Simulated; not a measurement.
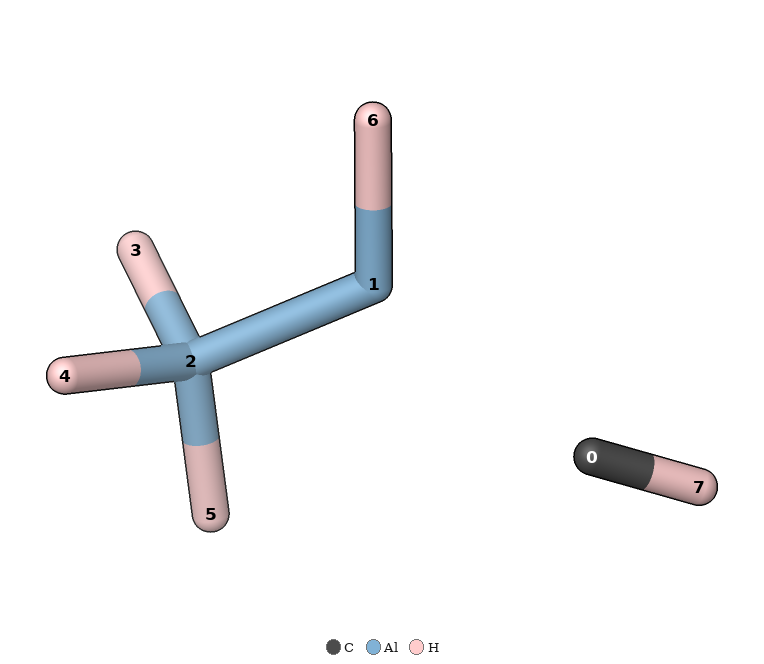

Starting geometry of the run. Atoms are numbered from 0, in the order of the input.

Input file:

```yaml
crystal:
  periodic: [false, false, false]
  atoms:
    - {symbol: C, position_ang: [0.544684, -2.178549, 1.258396]}
    - {symbol: Al, position_ang: [0.655799, 0.194326, 0.345928]}
    - {symbol: Al, position_ang: [-0.803872, 0.979754, -0.701636]}
    - {symbol: H, position_ang: [-0.242272, 1.830806, -1.828897]}
    - {symbol: H, position_ang: [-1.627289, 1.907207, 0.177122]}
    - {symbol: H, position_ang: [-1.746665, -0.046486, -1.308572]}
    - {symbol: H, position_ang: [1.779994, 1.146023, 0.964078]}
    - {symbol: H, position_ang: [0.912804, -3.135641, 0.989952]}
basis:
  gaussian: {orbitals: def2-SVP}
magnetization: {spin_polarized: true, initial_magnetization: 1}
hamiltonian: {xc: pbe, dispersion: d4}
relax: {f_tol: 0.03, max_steps: 250}
```

It was started with:

```sh
dft run in.yaml --threads 2 --pin off --events-out ev --progress --plain --max-ram 4352MiB
```

Output (its end):

```
mean field -14295.49920619 eV, -525.3499059901 hartree, gradient 8.3e-6 eV, S^2 0.753427; 2 other end points of the search recorded, 0 dependent functions left out
the calculation of the forces begins
reference -14295.49925013 eV, -525.3499076047 hartree; 19, 18 occupied and 56, 57 virtual orbitals, 834 factors
Total energy: -14295.64531209 eV, -525.3552752829 hartree
Atom 0 at     0.367184    -1.055368     0.115867 Å, force     0.012488    -0.013358     0.011941 eV/Å
Atom 1 at     0.757230     0.498006     1.137434 Å, force    -0.011126    -0.003258    -0.025192 eV/Å
Atom 2 at    -0.856756     0.049027    -0.986786 Å, force     0.010120    -0.008252     0.004640 eV/Å
Atom 3 at    -0.308870     0.632954    -2.383262 Å, force    -0.008712     0.007742     0.000875 eV/Å
Atom 4 at    -0.275885     1.485974     0.232657 Å, force    -0.001957    -0.003572     0.003867 eV/Å
Atom 5 at    -2.432921     0.014431    -0.661651 Å, force     0.004851     0.012041    -0.001270 eV/Å
Atom 6 at     1.550790     1.187470     2.332208 Å, force    -0.004016    -0.003050    -0.000206 eV/Å
Atom 7 at     0.672410    -2.115054     0.109904 Å, force    -0.001648     0.011708     0.005344 eV/Å
Dipole moment:     0.274440    -0.044793     0.323153 e Å
```

The run behind this (8 atoms in its input) took 44 s on 2 threads of Intel Xeon 6975P-C. The host was shared, and the program was a development build.
